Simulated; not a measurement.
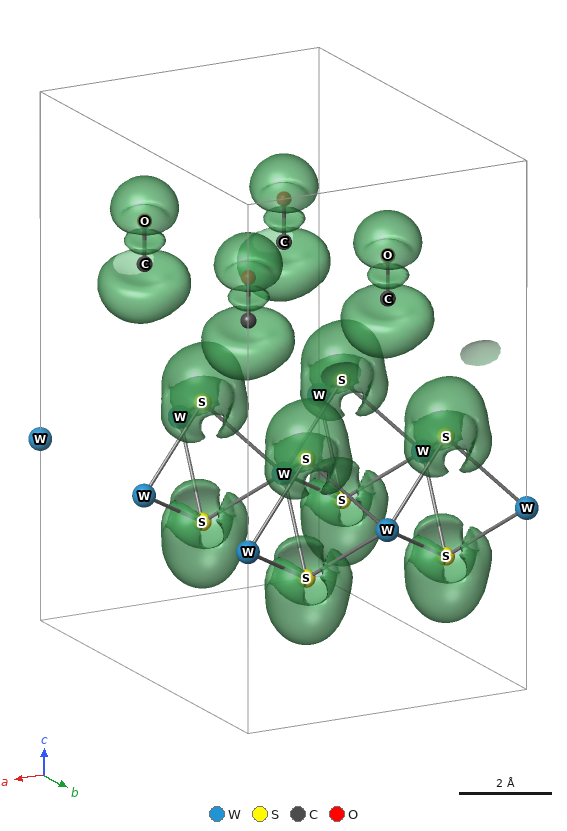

WCS$_{2}$O (slab). Isosurface of the electron localisation function at 0.8 (green), seen at an oblique angle. Core shells and regions of very low density are left out. Sticks mark near contacts.

A point of a scan over the structure, not its minimum; PAW files of the earlier set (soft_1).

All numbers below come from an electronic-structure code, DFT PBE+D3(BJ), scalar-relativistic, plane waves, PAW.

Core electrons are frozen (PAW), and the valence fields are smoothed inside the atomic spheres.

Question: Where are the electrons localised?

Answer: The ELF exceeds this value in one region between bonded C–O atoms (shared pairs), one lobe on C, pointing away from the bonds (lone pairs), one lobe on O, pointing away from the bonds (lone pairs, which may merge into one lobe) and two regions wrapped around S (the valence shell of each), counted in one cell of 5 atoms. Counts are for one cell; the picture repeats the cell along the surface.

Values along the shortest contacts:
C–O (1.14 Å): the ELF peaks at about 0.85 between the atoms (inside overlapping PAW spheres, so only a guide) (a short, multiple covalent bond). W–S (2.41 Å): the ELF peaks at about 0.85 in the valence shell of S, 0.8 Å from its nucleus, and is about 0.50 at the midpoint.

The PBE+D3(BJ) relaxation behind this (5 atoms in its input) took 2.7 min on one thread of Intel Xeon Platinum 8488C (Sapphire Rapids), with a peak memory of 0.54 GiB. The command was `dft run input.yaml --threads 1 --pin off --max-ram 3072MiB --backend cpu --events-out ev --progress --plain --runs-dir out`. The host was shared with other jobs. The program was a development build.
